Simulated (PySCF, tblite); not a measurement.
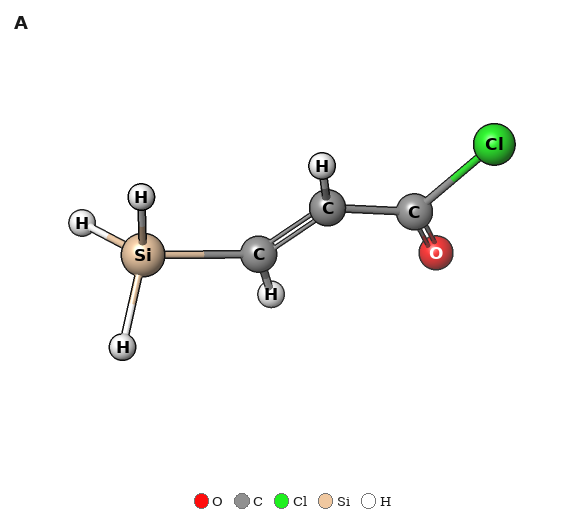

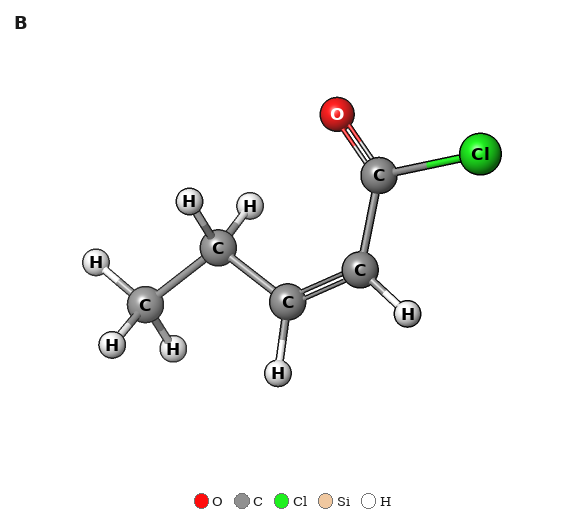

Two related species, optimised with GFN2-xTB; properties computed with PySCF 2.14.0. Both: charge 0, singlet.

Question. What are A and B?

Answer. A is C3H5ClOSi (O=C(Cl)/C=C/[SiH3]), B is C5H7ClO (CC/C=C\C(=O)Cl).

Compare them. With PBE0/pcSseg-1: dipole moment (D), HOMO–LUMO gap (eV), HOMO energy (Kohn–Sham orbital) (eV), shielding of O (ppm), Hirshfeld charge of O (e), IAO charge of O (e). With GFN2-xTB: mean O–C length (Å).

```csv
quantity,A,B
dipole moment (D),3.43,3.67
HOMO–LUMO gap (eV),6.03,6.16
HOMO energy (Kohn–Sham orbital) (eV),−8.61,−8.32
shielding of O (ppm),−230.4,−246.0
Hirshfeld charge of O (e),−0.20,−0.19
IAO charge of O (e),−0.36,−0.37
mean O–C length (Å),1.189,1.191
```

Each is one conformer, and GFN2-xTB frequency runs at these geometries show minima.

The geometry is semi-empirical. Around Si such bond lengths and angles can be off by a tenth of an ångström or more and by several degrees, and values that hang on the shape move with them.

Of two of the runs behind this (PBE0/pcSseg-1 NMR shielding; inputs of 11 to 14 atoms), the shorter needed 43 s of wall time and the longer 58 s, on one thread (processor not recorded).
